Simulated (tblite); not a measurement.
**Polarizability calculation, with input and output: C₂H₇GeNO**

The run: polarizability calculation of C₂H₇GeNO. Method and program: GFN2-xTB, R-SCC, ddPCM solvent (tblite 0.8.0).

The geometry comes from this level: GFN2-xTB.

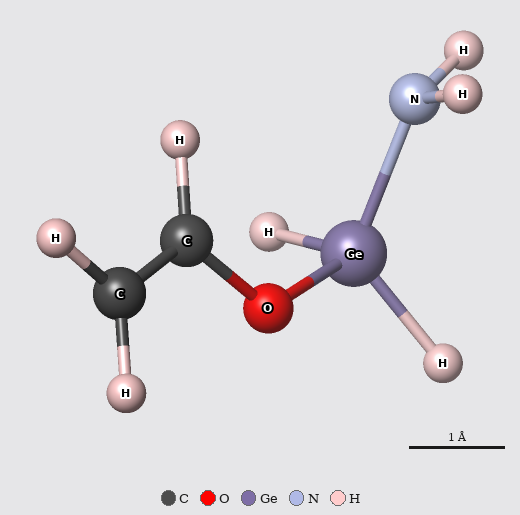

Fig. 1: The structure (ball-and-stick view, seen at a tilt). Sticks mark near contacts.

## Results in brief

```tsv
quantity	value
outcome	converged
total energy	−16.754176 hartree
basis functions	32
largest force	0.461 eV/Å
HOMO	−10.52 eV
LUMO	−5.35 eV
dipole moment	2.97 D
hardware	1 thread of Intel Xeon (Granite Rapids), 64 GiB of memory available, shared host
wall time	5.1 s
peak memory	0.11 GiB
```

Settings chosen away from the usual ones: damping; epsilon; field; guess; solvent_model.

## Input (run.py)
```python
"""GFN2-xTB finite-field polarizability"""
import json
import numpy as np
from tblite.interface import Calculator
from tblite.library import ffi

symbols = ["C", "C", "O", "Ge", "N", "H", "H", "H", "H", "H", "H", "H"]
numbers = np.array([6, 6, 8, 32, 7, 1, 1, 1, 1, 1, 1, 1])
positions = np.array([
    [-2.333610, -0.482310, 0.950820],
    [-1.189970, -0.409040, 0.293230],
    [-0.050180, 0.036410, 0.881460],
    [1.559150, 0.063420, 0.175640],
    [1.356270, 0.666820, -1.521380],
    [-3.227600, -0.824870, 0.464990],
    [-2.399570, -0.203220, 1.987160],
    [-1.115650, -0.689470, -0.752150],
    [2.139750, -1.319490, 0.055130],
    [2.246380, 0.922350, 1.199020],
    [0.836270, 1.528320, -1.630310],
    [2.178780, 0.711070, -2.103610],
]) / 0.5291772

def dipole(field):
    calc = Calculator("GFN2-xTB", numbers, positions, charge=0, uhf=0)
    calc.set("verbosity", 0)
    calc.set("accuracy", 0.01)
    calc.set("mixer-damping", 0.8)
    calc.set("guess", 1)  # eeq
    calc.add("ddX-solvation", 80.2, "pcm")
    calc.add("electric-field", ffi.new("double[3]", list(field)))
    return calc.singlepoint()

F = 0.002  # field step, atomic units
wfn = dipole([0.0, 0.0, 0.0])
alpha = np.array([(dipole(F * v).get('dipole') - dipole(-F * v).get('dipole')) / (2 * F) for v in np.eye(3)])
print(f"E = {wfn.get('energy'):.8f} Eh")
print("polarizability tensor (bohr^3)")
for row in alpha:
    print("".join(f"{v:12.4f}" for v in row))
w = np.linalg.eigvalsh((alpha + alpha.T) / 2)
print("principal values", np.round(w, 3), " isotropic %.3f" % w.mean())
out = {k: np.asarray(wfn.get(k)).tolist() for k in ("energy", "gradient", "charges", "dipole", "orbital-energies", "orbital-occupations")}
out.update(symbols=symbols, positions=(positions * 0.529177210903).tolist(), alpha=alpha.tolist())
json.dump(out, open("results.json", "w"))
```

Run as:
```bash
python run.py
```

## The program's output
```
E = -16.75417636 Eh
polarizability tensor (bohr^3)
     74.7560      4.7077    -10.3209
      4.7075     35.7927     -0.3891
    -10.3206     -0.3885     53.8236
principal values [35.188 49.73  79.454]  isotropic 54.791
```

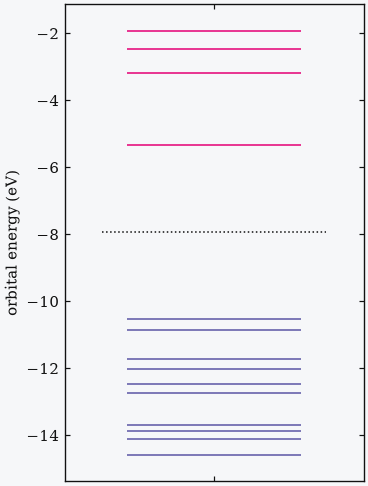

Fig. 2: Orbital energies near the frontier; the dotted line parts filled from empty levels, and levels within 0.02 eV of each other stand side by side. Highest filled −10.52 eV, lowest empty −5.35 eV, 5.17 eV apart.

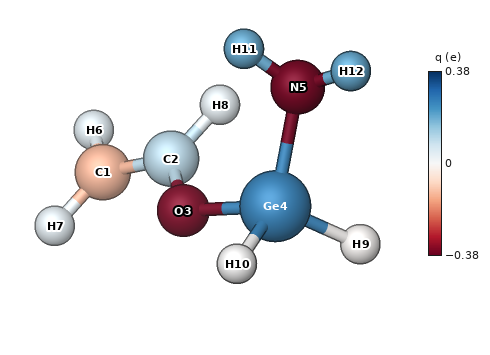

Fig. 3: Mulliken charges, as the colour of each atom (ball-and-stick view, seen at a tilt; atoms are numbered from 1 in the order of the input). By element: C −0.14 to +0.11, O −0.36, Ge +0.25, N −0.36 and H −0.01 to +0.19 e.
